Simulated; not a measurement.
# Barriers and T(E) in SiC/BP/TaC, part 2 of 5

Is SiC/BP/TaC a contact for electrons or for holes? The semiconductor is SiC zinc blende(111), undoped, with its far face capped by hydrogen, and the metal is TaC rock salt(111), with BP zinc blende(111) between them (whole bilayers). After relaxation the nearest pair at the metal is C–B at 2.46 Å, at a slant. The common net has a side of 3.097 Å, which strains the semiconductor by +0.0 %, the layer between by -3.7 % and the metal by -2.2 %, against typed lattice constants near PBE's. The first steps treat the bulk crystals alone.

PBE DFT, plane waves, PAW files (the session's first sound run).

So far. Step 2 (The strained electrode, electrode SiC zinc blende(111)): Little changed from the start: no atom moved by 0.005 Å and no cell edge by 0.1 %. Step 3 (The strained electrode, electrode TaC rock salt(111)): Little changed from the start: no atom moved by 0.005 Å and no cell edge by 0.1 %.

## 4. Relaxing the interfaces

System of this step: SiC/BP/TaC. The cell holds 18 atoms: 6 C, 3 Si, 3 P, 3 B, 2 Ta and 1 H. Its edges and angles: a = 3.097 Å, b = 3.097 Å, c = 36.339 Å, α = 90.0°, β = 90.0°, γ = 120.0°. Vacuum lies along c.

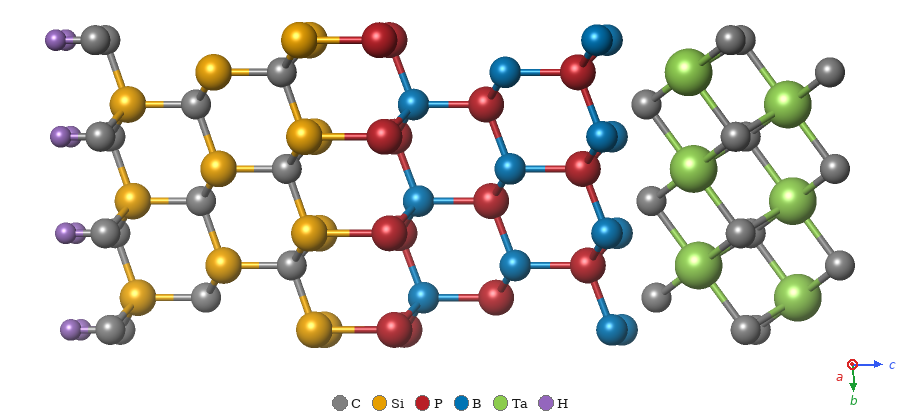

The cell of this step (carbon grey, silicon orange, phosphorus red, boron blue, tantalum green, hydrogen purple). Bonds to atoms that aren't drawn are left out. 1×3×1 cells are drawn. Some periodic images of atoms are drawn too.

The bonds at the contact set its dipole, and with it the barrier heights, so the interface is relaxed first in a short slab. The dipole correction removes the field between the unlike outer faces.

input.yaml

```yaml
crystal:
  lattice:
    - [3.097, 0.0, 0.0]
    - [-1.5485, 2.6820806755, 0.0]
    - [0.0, 0.0, 36.3393576869]
  atoms:
    - { symbol: C, position: [0.0, 0.0, 0.2201469841] }
    - { symbol: Si, position: [0.33333333, 0.66666667, 0.2375445616] }
    - { symbol: C, position: [0.33333333, 0.66666667, 0.2897372941] }
    - { symbol: Si, position: [0.66666667, 0.33333333, 0.3071348716] }
    - { symbol: C, position: [0.66666667, 0.33333333, 0.3593276041] }
    - { symbol: Si, position: [0.0, 0.0, 0.3767251816] }
    - { symbol: P, position: [0.0, 0.0, 0.4380911535] }
    - { symbol: B, position: [0.33333333, 0.66666667, 0.4566366202] }
    - { symbol: P, position: [0.33333333, 0.66666667, 0.5122730203] }
    - { symbol: B, position: [0.66666667, 0.33333333, 0.5308184871] }
    - { symbol: P, position: [0.66666667, 0.33333333, 0.5864548872] }
    - { symbol: B, position: [0.0, 0.0, 0.6050003539] }
    - { symbol: C, position: [0.33333333, 0.66666667, 0.6352705642] }
    - { symbol: Ta, position: [0.66666667, 0.33333333, 0.6714161772] }
    - { symbol: C, position: [0.0, 0.0, 0.7075617901] }
    - { symbol: Ta, position: [0.33333333, 0.66666667, 0.743707403] }
    - { symbol: C, position: [0.66666667, 0.33333333, 0.7798530159] }
    - { symbol: H, position: [0.0, 0.0, 0.1898767738] }
kpoints:
  mp_grid: { grid: [8, 8, 1] }
scf:
  occupations: { method: fermi_dirac, width: 0.1 }
  max_iter: 150
hamiltonian:
  xc: pbe
efield:
  axis: 3
  dipole_correction: true
relax:
  f_tol: 0.04
  max_steps: 60
output:
  forces: true
```

Launch:

```sh
$ dft run input.yaml --threads 4 --pin off --max-ram 16384MiB --backend cpu --events-out ev --progress --plain --runs-dir out
```

Numbers of over 12 decimals in the logs are rounded to 6 here.

The program printed:

```text
[...]
Crystal: 18 atoms, lattice volume = 301.849 Å³
Basis set: ecut = 420 eV, 5917 PW (Γ), exchange–correlation on 48×48×486 points (8 copies of the dense FFT grid, shifted against one another)
Bands: 62, of which v1, the nominal top of the filled ones, is band 44 counted from 1 (43 counted from 0)
Symmetry: 6 space group operations
[...]
k-points: 10 of 64 (time reversal used)
[...]
SCF iter   1: F=—  HF=-26025.816629 eV  |F-HF|=—  |Δ(HF+E_count)|=         —  Δρ=8.67e-3  dr2=6.27e0  ethr=1.77e-3  p=-0.129 e·Å  D=-7.71e-2 V/Å  ΔV_dip=2.80 eV  dr2_dipole=3.82e0  V_vac-E_F(+/−)=6.19/3.39 eV  ⟨swp⟩=9.0  Hψ=3612  notcnv=0  defer=25
efield: sawtooth ramp at fractional position 0.9349 (placed from the atoms, in the widest stretch of the axis that holds none; the zero of the levels goes with the place), width 0.1000; the density the first Hamiltonian is built on has a dipole p = -0.129 e·Å; the dipole correction subtracts the counter field D = -7.71e-2 V/Å, which shifts the + side's vacuum level by +2.80 eV against the − side's; the planar-averaged density in the ramp window peaks in size at 2.4e-4 e/Å³
[...]
SCF iter   2: F=—  HF=-26029.250852 eV  |F-HF|=—  |Δ(HF+E_count)|=    3.43e0  Δρ=3.31e-2  dr2=3.64e2  ethr=1.77e-3  p=-0.270 e·Å  D=-1.62e-1 V/Å  ΔV_dip=5.87 eV  dr2_dipole=2.88e2  V_vac-E_F(+/−)=7.15/1.28 eV  ⟨swp⟩=7.5  Hψ=1470  notcnv=0  defer=76  recentre
[...]
SCF iter  16: F=-26025.568148 eV  HF=-26025.568155 eV  |F-HF|=7.08e-6  |Δ(HF+E_count)|=   2.03e-6  Δρ=1.51e-5  dr2=4.97e-6  ethr=4.60e-8  p=-0.200 e·Å  D=-1.20e-1 V/Å  ΔV_dip=4.36 eV  dr2_dipole=2.35e-6  V_vac-E_F(+/−)=6.68/2.32 eV  ⟨swp⟩=3.3  Hψ=1360  notcnv=0
SCF 1 converged in 16 iterations: F = -26025.568148 eV  dr2 = 4.97e-6
[...]
relax step   1: F+E_penalty+E_count = -26025.56814774 eV  Δ(F+E_penalty+E_count) = +0.000e0 eV  max|allowed force component| = 4.277e0 eV/Å  Δτ_max = 0.0000 Å  (16 SCF iters, dr2 threshold 4.00e-5 eV, accepted)
[...]
SCF iter   1: F=—  HF=-26027.188975 eV  |F-HF|=—  |Δ(HF+E_count)|=         —  Δρ=1.97e-2  dr2=9.46e0  ethr=3.10e-3  p=-0.200 e·Å  D=-1.20e-1 V/Å  ΔV_dip=4.36 eV  dr2_dipole=3.95e0  V_vac-E_F(+/−)=6.93/2.57 eV  ⟨swp⟩=5.8  Hψ=2086  notcnv=0  defer=43
efield: sawtooth ramp at fractional position 0.9349 (handed on by an earlier solve), width 0.1000; the density the first Hamiltonian is built on has a dipole p = -0.200 e·Å; the dipole correction subtracts the counter field D = -1.20e-1 V/Å, which shifts the + side's vacuum level by +4.36 eV against the − side's; the planar-averaged density in the ramp window peaks in size at 1.1e-6 e/Å³
[...]
SCF iter   2: F=—  HF=-26026.997021 eV  |F-HF|=—  |Δ(HF+E_count)|=   1.92e-1  Δρ=1.37e-2  dr2=5.76e0  ethr=3.10e-3  p=-0.272 e·Å  D=-1.63e-1 V/Å  ΔV_dip=5.93 eV  dr2_dipole=3.44e0  V_vac-E_F(+/−)=7.21/1.28 eV  ⟨swp⟩=2.6  Hψ=1108  notcnv=0  defer=68
[...]
SCF iter   7: F=-26026.792625 eV  HF=-26026.792684 eV  |F-HF|=5.88e-5  |Δ(HF+E_count)|=   2.91e-6  Δρ=6.98e-5  dr2=6.13e-5  ethr=1.15e-7  p=-0.223 e·Å  D=-1.33e-1 V/Å  ΔV_dip=4.85 eV  dr2_dipole=7.86e-6  V_vac-E_F(+/−)=6.95/2.10 eV  ⟨swp⟩=4.1  Hψ=2529  notcnv=0
SCF 2 converged in 7 iterations: F = -26026.792625 eV  dr2 = 6.13e-5
relax step   2: F+E_penalty+E_count = -26026.79262540 eV  Δ(F+E_penalty+E_count) = -1.224e0 eV  max|allowed force component| = 1.189e0 eV/Å  Δτ_max = 0.1946 Å  (7 SCF iters, dr2 threshold 1.00e-4 eV, accepted)
[...]
SCF iter   7: F=-26026.920683 eV  HF=-26026.920685 eV  |F-HF|=2.19e-6  |Δ(HF+E_count)|=   1.99e-5  Δρ=4.19e-5  dr2=6.72e-6  ethr=1.02e-7  p=-0.231 e·Å  D=-1.39e-1 V/Å  ΔV_dip=5.04 eV  dr2_dipole=9.94e-7  V_vac-E_F(+/−)=7.06/2.02 eV  ⟨swp⟩=3.9  Hψ=2534  notcnv=0
SCF 3 converged in 7 iterations: F = -26026.920683 eV  dr2 = 6.72e-6
relax step   3: F+E_penalty+E_count = -26026.92068272 eV  Δ(F+E_penalty+E_count) = -1.281e-1 eV  max|allowed force component| = 5.250e-1 eV/Å  Δτ_max = 0.1923 Å  (7 SCF iters, dr2 threshold 8.83e-5 eV, accepted)
[...]
relax step   4: F+E_penalty+E_count = -26026.94237543 eV  Δ(F+E_penalty+E_count) = -2.169e-2 eV  max|allowed force component| = 4.570e-1 eV/Å  Δτ_max = 0.0366 Å  (6 SCF iters, dr2 threshold 2.13e-5 eV, accepted)
[...]
relax step   5: F+E_penalty+E_count = -26026.98197571 eV  Δ(F+E_penalty+E_count) = -3.960e-2 eV  max|allowed force component| = 2.489e-1 eV/Å  Δτ_max = 0.0888 Å  (6 SCF iters, dr2 threshold 4.07e-5 eV, accepted)
[...]
relax step   6: F+E_penalty+E_count = -26026.98050942 eV  Δ(F+E_penalty+E_count) = +1.466e-3 eV  max|allowed force component| = 3.650e-1 eV/Å  Δτ_max = 0.0456 Å  (7 SCF iters, dr2 threshold 1.84e-5 eV, rejected (line search))
[...]
relax step   7: F+E_penalty+E_count = -26026.98709678 eV  Δ(F+E_penalty+E_count) = -5.121e-3 eV  max|allowed force component| = 1.095e-1 eV/Å  Δτ_max = 0.0228 Å  (10 SCF iters, accepted)
[...]
relax step   8: F+E_penalty+E_count = -26026.98827129 eV  Δ(F+E_penalty+E_count) = -1.175e-3 eV  max|allowed force component| = 7.720e-3 eV/Å  Δτ_max = 0.0133 Å  (6 SCF iters, dr2 threshold 2.32e-6 eV, accepted)
[...]
SCF iter   4: F=-26026.988272 eV  HF=-26026.988272 eV  |F-HF|=3.36e-8  |Δ(HF+E_count)|=   4.11e-9  Δρ=2.11e-6  dr2=4.56e-8  ethr=1.15e-10  p=-0.229 e·Å  D=-1.37e-1 V/Å  ΔV_dip=4.99 eV  dr2_dipole=1.19e-11  V_vac-E_F(+/−)=6.99/2.00 eV  ⟨swp⟩=5.0  Hψ=2150  notcnv=0
SCF 9 converged in 4 iterations: F = -26026.988272 eV  dr2 = 4.56e-8
relax step   9: F+E_penalty+E_count = -26026.98827242 eV  Δ(F+E_penalty+E_count) = -1.131e-6 eV  max|allowed force component| = 7.552e-3 eV/Å  Δτ_max = 0.0000 Å  (4 SCF iters, accepted)
SCF converged after 4 iterations
Free energy (F): -26026.988272 eV
[...]
Internal energy: -26026.859504 eV  (E = F + TS)
E sigma→0 (E₀):  -26026.923888 eV
Entropy (-TS):   -0.128768 eV (-7.154 meV/atom)
Fermi energy:    5.982904 eV
Dipole field:    D = -0.137299 V/Å  (p = -0.229031 e·Å, saw-weighted, corrected)
Work function:   Φ+ = 6.9907 eV   Φ− = 2.0013 eV
Levels:          The Fermi level and band energies are counted from a zero that moves with the ramp; work functions are not
[...]
--- Forces (eV/Å), atoms counted from 1 ---
  atom   1  C     -0.00000000    -0.00000000    -0.00093179
  atom   2  Si     0.00000000     0.00000000    -0.00140539
  atom   3  C     -0.00000000    -0.00000000     0.00300186
  atom   4  Si     0.00000000     0.00000000    -0.00461225
  atom   5  C     -0.00000000    -0.00000000     0.00754344
  atom   6  Si     0.00000000     0.00000000    -0.00645637
  atom   7  P      0.00000000    -0.00000000    -0.00064117
  atom   8  B      0.00000000     0.00000000    -0.00004567
  atom   9  P      0.00000000    -0.00000000    -0.00018834
  atom  10  B      0.00000000     0.00000000     0.00223601
  atom  11  P     -0.00000000    -0.00000000     0.00183778
  atom  12  B      0.00000000     0.00000000    -0.00421210
  atom  13  C      0.00000000     0.00000000     0.00414106
  atom  14  Ta     0.00000000     0.00000000     0.00217890
  atom  15  C     -0.00000000    -0.00000000    -0.00010445
  atom  16  Ta    -0.00000000    -0.00000000    -0.00434806
  atom  17  C     -0.00000000    -0.00000000     0.00331413
  atom  18  H      0.00000000     0.00000000    -0.00145964
  max |Σ_I F_I| component: 1.52e-4 eV/Å
--- Relaxed structure (9 steps of the walk, 8 accepted, 0 SCFs on fresh bases) ---
  F+E_penalty+E_count = -26026.98827242 eV   max|allowed force component| = 7.552e-3 eV/Å
  atoms:
    - { symbol: C, position: [0, 0, 0.218105] }
    - { symbol: Si, position: [0.333333, 0.666667, 0.234452] }
    - { symbol: C, position: [0.333333, 0.666667, 0.286707] }
    - { symbol: Si, position: [0.666667, 0.333333, 0.303712] }
    - { symbol: C, position: [0.666667, 0.333333, 0.356401] }
    - { symbol: Si, position: [0, 0, 0.372812] }
    - { symbol: P, position: [0, 0, 0.435947] }
    - { symbol: B, position: [0.333333, 0.666667, 0.454592] }
    - { symbol: P, position: [0.333333, 0.666667, 0.508904] }
    - { symbol: B, position: [0.666667, 0.333333, 0.527378] }
    - { symbol: P, position: [0.666667, 0.333333, 0.581984] }
    - { symbol: B, position: [0, 0, 0.600212] }
    - { symbol: C, position: [0.333333, 0.666667, 0.646904] }
    - { symbol: Ta, position: [0.666667, 0.333333, 0.679142] }
    - { symbol: C, position: [0, 0, 0.715281] }
    - { symbol: Ta, position: [0.333333, 0.666667, 0.753911] }
    - { symbol: C, position: [0.666667, 0.333333, 0.783464] }
    - { symbol: H, position: [0, 0, 0.187668] }
```

Run time: 25 s. Hardware: 4 threads of Intel Xeon Platinum 8488C (Sapphire Rapids), shared host; peak memory 0.89 GiB; 93 s of CPU time.

The steps of the relaxation:

```
step  energy less that of the first step (eV)  largest force component (eV/Å)
   1                                   0.0000                          4.2768
   2                                  -1.2245                          1.1889
   3                                  -1.3525                          0.5250
   4                                  -1.3742                          0.4570
   5                                  -1.4138                          0.2489
   6                                  -1.4124                          0.3650
   7                                  -1.4189                          0.1095
   8                                  -1.4201                          0.0077
   9                                  -1.4201                          0.0076
```

Relaxation step 6 was tried and not accepted.

The run keeps the 6 symmetry operations that it works with, so distortions that break them were not tested.

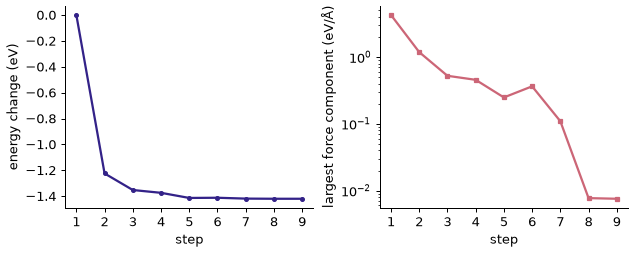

Energy and largest force along the relaxation.

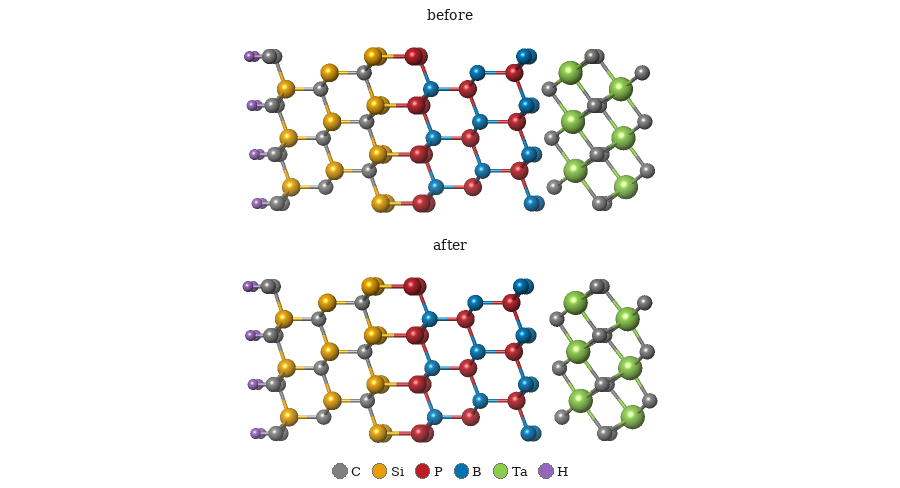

The structure before and after the relaxation, drawn at the same scale. Bonds to atoms that aren't drawn are left out.

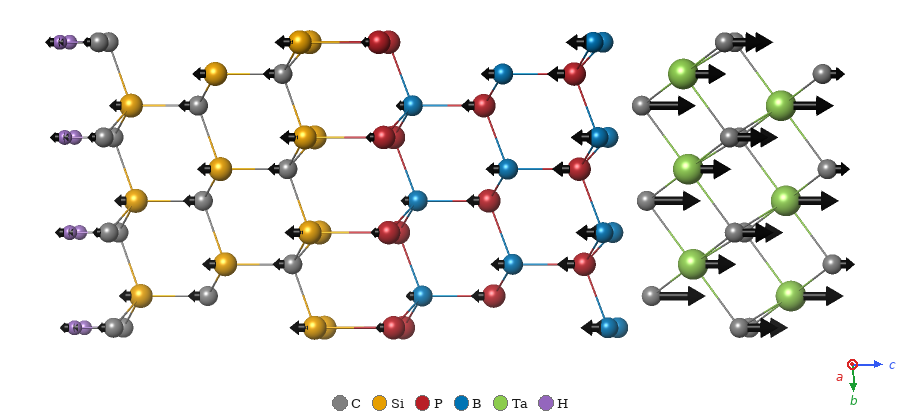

Displacements in the relaxation, exaggerated; the longest in the cell stands for 0.42 Å. Bonds to atoms that aren't drawn are left out. 1×3×1 cells are drawn. Some periodic images of atoms are drawn too.

The atoms that moved most (Å):

```
atom     dx     dy      dz  length
 C13  0.000  0.000   0.423   0.423
Ta16  0.000  0.000   0.371   0.371
Ta14  0.000  0.000   0.281   0.281
 C15  0.000  0.000   0.281   0.281
 B12  0.000  0.000  -0.174   0.174
 P11  0.000  0.000  -0.162   0.162
 Si6  0.000  0.000  -0.142   0.142
 C17  0.000  0.000   0.131   0.131
```

This step gave:

```yaml
free_energy: -26026.9883 eV
fermi_energy: 5.983 eV
work_function_upper_face: 6.991 eV
work_function_lower_face: 2.001 eV
dipole_moment: -0.2290 e·Å
dipole_field: -0.1373 V/Å
```

The largest force component on a free atom ends at 0.0076 eV/Å. The work functions of the outer faces are 2.00 and 6.99 eV.

[end of part 2 of 5]

[Logs are printed without paths, hosts, clocks, repeated set-up lines and the standing remarks that a program may print on its own settings, such as how far it seeks lower states.]

[Hosts, paths, dates, database ids (printed as entryN), source tags and the programs' standing remarks are cut or masked in the printed files.]
